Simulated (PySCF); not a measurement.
**C$_{4}$H$_{11}$NOSi (SMILES C=C(OC)N(C)[SiH3]): density, localisation and related maps**

Input

```
{"job": {"kind": "nmr", "xc": "PBE0", "basis": "pcSseg-1", "pop": false}, "charge": 0, "multiplicity": 1}
C      1.051849     0.099903    -1.525143
C      0.391055    -0.032136    -0.383956
O      0.919075    -0.366570     0.834441
C      2.303788    -0.592992     0.913040
N     -0.997857     0.175045    -0.302918
C     -1.751054    -1.060227    -0.238333
Si    -1.548848     1.597203     0.509987
H      2.111412    -0.043739    -1.619624
H      0.511539     0.371167    -2.411300
H      2.511179    -0.835128     1.954200
H      2.867665     0.300062     0.625704
H      2.606443    -1.430172     0.275769
H     -2.813176    -0.827278    -0.251590
H     -1.528434    -1.633394     0.667538
H     -1.511189    -1.676580    -1.108137
H     -2.948636     1.711258     0.098802
H     -1.473562     1.579237     1.978103
H     -0.701249     2.664340    -0.016584
```

Launched as:

```sh
OMP_NUM_THREADS=1 python ens_run.py task.json out
```

Geometry: GFN2-xTB.

Computed with PySCF, PBE0/pcSseg-1, SCF density, gas phase, non-relativistic.

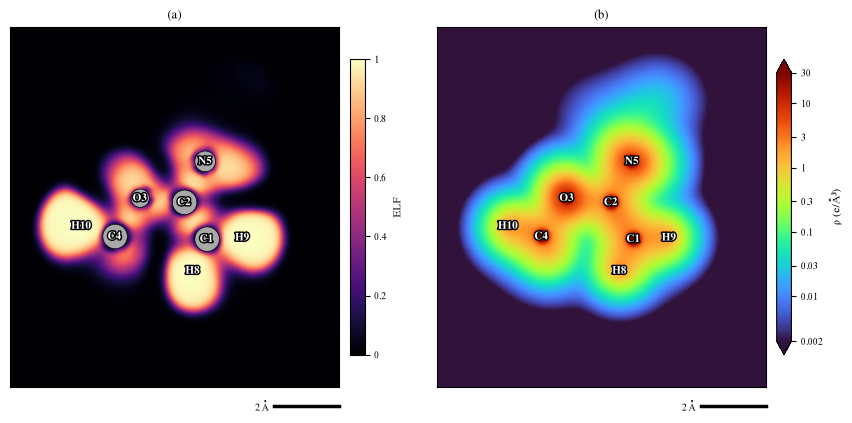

Figure 1. (a) electron localisation function; (b) total electron density on the plane of atoms H8, C1 and H9. Grey discs cover the atomic cores in the ELF map.

What do the fields say about this system?

The section cuts through C, O, N and H sites.
C–C (1.33 Å): the density is about 2.3 e/Å³ at the midpoint; the ELF peaks at about 0.95 between the atoms; a multiple bond.
C–O (1.37 Å): ρ is about 2.3 e/Å³ halfway, with its minimum of 1.9 e/Å³ about 0.5 Å from C; the ELF peaks at about 0.90 between the atoms, as expected for a polar covalent bond.
C–N (1.41 Å): ρ at the midpoint is about 2.1 e/Å³; the ELF peaks at about 0.95 between the atoms, as expected for a covalent bond.
C–H (1.07 Å): ρ is about 2 e/Å³ halfway; the ELF climbs to about 1 towards the hydrogen, as it does in any bond to H; a covalent bond by its length.
The ELF also peaks beside O3 and N5, away from the bonds: lone-pair regions.

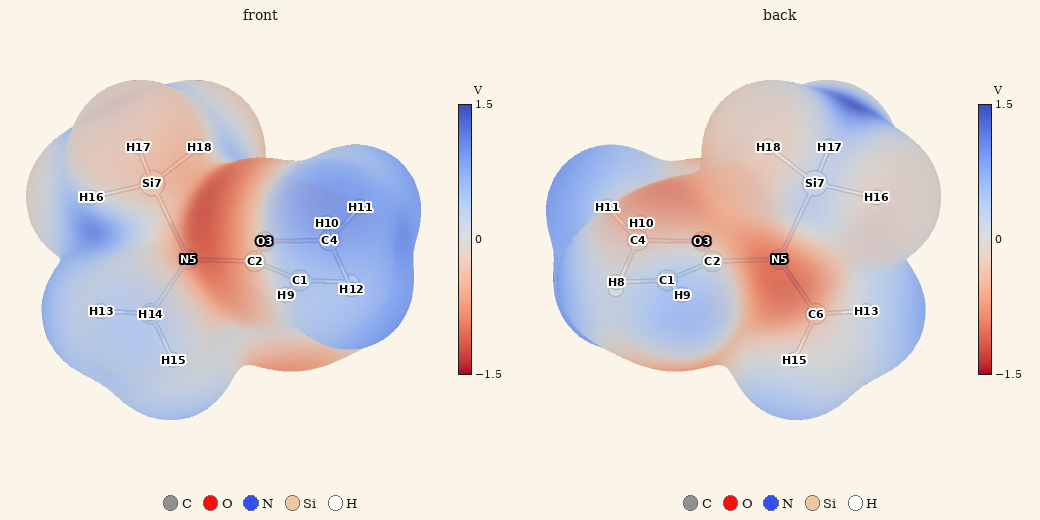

Figure 2. The molecular electrostatic potential painted on the density surface at 0.002 e/bohr³, seen from the front and from behind; the colour scale runs from red (negative) to blue (positive).

Describe the electrostatic potential map.

The most negative region (about −1.1 V) lies over O3, the most positive (about +1.1 V) over Si7. O3 is a likely acceptor of a hydrogen bond.

What dipole moment does the calculation give?

Its dipole moment is 1.36 D.

Run time: the PBE0/pcSseg-1 NMR shielding run behind this (18 atoms in its input) took 30 s of wall time on one thread of Arm Neoverse V1, with a peak memory of 0.89 GiB. The host was shared with other jobs.
